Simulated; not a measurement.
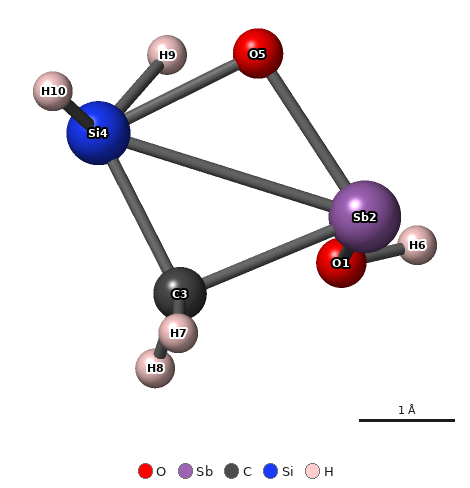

Figure 1. The input geometry (ball-and-stick view, seen at an oblique angle; atoms are numbered from 1 in the order of the input). Sticks mark near contacts.

Phonon calculation, with input and output: CH5O2SbSi

System: CH5O2SbSi.
Method: RKS PBE0/def2-SVP.

It belongs to a series of runs on one base structure; here: vibrations at the highest image of the band. Figures and captions count atoms from 1; the log counts them from 0 in places.

### Input file
```yaml
crystal:
  periodic: [false, false, false]
  atoms:
    - { symbol: O, position_ang: [-2.225198, 0.30165, -0.031922] }
    - { symbol: Sb, position_ang: [-0.744635, 0.290544, 1.291914] }
    - { symbol: C, position_ang: [0.676143, 1.008512, -0.18904] }
    - { symbol: Si, position_ang: [1.185647, -0.770194, -0.677869] }
    - { symbol: O, position_ang: [0.11397, -1.487174, 0.719497] }
    - { symbol: H, position_ang: [-3.066298, 0.084152, 0.388516] }
    - { symbol: H, position_ang: [1.459983, 1.642045, 0.253449] }
    - { symbol: H, position_ang: [0.127506, 1.580627, -0.9548] }
    - { symbol: H, position_ang: [-0.066958, -1.765787, -0.542075] }
    - { symbol: H, position_ang: [2.622941, -0.935475, -0.254672] }
basis:
  gaussian: { orbitals: def2-SVP }
hamiltonian:
  xc: pbe0
phonons: {}
```

Command:
```bash
dft run input.yaml --threads 2 --pin off --max-ram 3072MiB --backend cpu --events-out ev --progress --plain --runs-dir out
```

### Log
```
Engine: dft, x86_64-unknown-linux-gnu
Functional definition: PBE0
  parameter a = 0.25
  parameter kappa = 0.804
  parameter beta = 0.06672455060314922
  exchange = (1 - a)*pbe_x(kappa = kappa, mu = beta*pi^2/3) + a*exact_x
  correlation = pbe_c(beta = beta)
1257 factors; integrals over basis functions are off by at most 3.5e-4 eV
mean field evaluation 1: about -19597.4738 eV, gradient 7.8e1 eV
mean field evaluation 2: about -19553.9545 eV, gradient 1.6e2 eV
mean field evaluation 4: about -19609.6952 eV, gradient 1.7e1 eV
mean field evaluation 8: about -19610.4459 eV, gradient 2.7e-1 eV
mean field evaluation 16: about -19610.4461 eV, gradient 2.8e-5 eV
mean field -19610.44613274 eV, -720.6706029405 hartree, gradient 1.0e-5 eV, S^2 0.000000; 0 other end points of the search recorded, 0 dependent functions left out
the calculation of the forces begins
reference -19610.44615966 eV, -720.6706039299 hartree; 32, 32 occupied and 79, 79 virtual orbitals, 1257 factors
these checks for a lower state are left out or cut short: stability, starts, cluster_reference, orbital_swaps, neighbouring_geometries, increment
1257 factors; integrals over basis functions are off by at most 3.5e-4 eV
mean field -19610.44596278 eV, -720.6705966946 hartree, gradient 1.3e-6 eV, S^2 0.000000; 0 other end points of the search recorded, 0 dependent functions left out
[... from here on the field's lines of each further geometry are left out, up to the last ...]
the calculation of the forces begins
reference -19610.44614312 eV, -720.6706033219 hartree; 32, 32 occupied and 79, 79 virtual orbitals, 1257 factors
these checks for a lower state are left out or cut short: stability, starts, cluster_reference, orbital_swaps, neighbouring_geometries, increment
1257 factors; integrals over basis functions are off by at most 3.5e-4 eV
mean field -19610.44613376 eV, -720.6706029780 hartree, gradient 9.3e-7 eV, S^2 0.000000; 0 other end points of the search recorded, 0 dependent functions left out
the calculation of the forces begins
reference -19610.44616069 eV, -720.6706039674 hartree; 32, 32 occupied and 79, 79 virtual orbitals, 1257 factors
WARN: phonons: modes at or below zero, which the zero-point energy, F, S and C_V leave out: 1, the lowest at -1571.24 cm⁻¹. A minimum has none, and a first-order saddle one
Total energy: -19610.44615966 eV, -720.6706039299 hartree
Atom 0 at    -2.225198     0.301650    -0.031922 Å, force    -0.001869     0.000250     0.001612 eV/Å
Atom 1 at    -0.744635     0.290544     1.291914 Å, force    -0.003961    -0.000803     0.002449 eV/Å
Atom 2 at     0.676143     1.008512    -0.189040 Å, force    -0.022801     0.018926    -0.016205 eV/Å
Atom 3 at     1.185647    -0.770194    -0.677869 Å, force     0.013479    -0.018375     0.004231 eV/Å
Atom 4 at     0.113970    -1.487174     0.719497 Å, force    -0.001362     0.013371    -0.010951 eV/Å
Atom 5 at    -3.066298     0.084152     0.388516 Å, force     0.001170     0.000390     0.000526 eV/Å
Atom 6 at     1.459983     1.642045     0.253449 Å, force     0.009933    -0.011275     0.006905 eV/Å
Atom 7 at     0.127506     1.580627    -0.954800 Å, force     0.002858    -0.004639     0.009769 eV/Å
Atom 8 at    -0.066958    -1.765787    -0.542075 Å, force     0.004924    -0.000523     0.005266 eV/Å
Atom 9 at     2.622941    -0.935475    -0.254672 Å, force    -0.002373     0.002678    -0.003602 eV/Å
Dipole moment:    -0.287081     0.466216     0.472927 e Å
Vibrations: -1571.24 99.75 166.61 216.23 300.64 313.09 467.95 527.27 555.67 573.65 623.74 680.32 700.55 738.24 837.61 885.59 941.82 964.65 1362.57 1934.84 2148.89 3093.51 3173.93 3880.06 cm⁻¹, zero-point energy 1.561407 eV
```

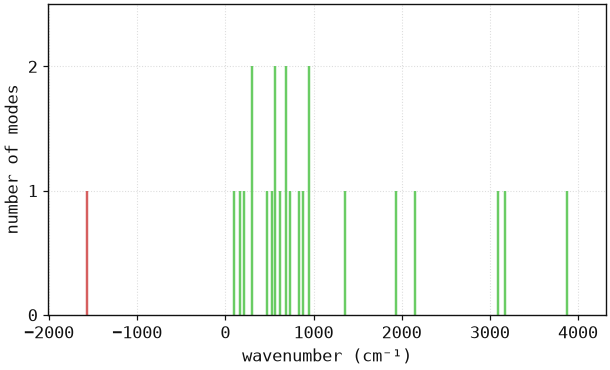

Figure 2. Harmonic vibrational wavenumbers from the force constants; neighbouring modes closer than 25 cm⁻¹ are counted in one stick, and imaginary ones are drawn at negative wavenumbers. 24 modes from 1571i to 3880 cm⁻¹, 1 imaginary beyond 8i (1571i cm⁻¹): a first-order saddle point, if the geometry is stationary.

### Summary

| quantity | value |
| --- | --- |
| outcome | converged |
| total energy | −19610.4462 eV |
| mean-field energy | −19610.4462 eV |
| largest force (length of the vector) | 0.034 eV/Å |
| hardware | 2 threads of Intel Xeon (Sapphire Rapids), 16 GiB of memory available, shared host |
| wall time | 2 min (CPU time 3.8 min) |
| peak memory | 0.3 GiB |
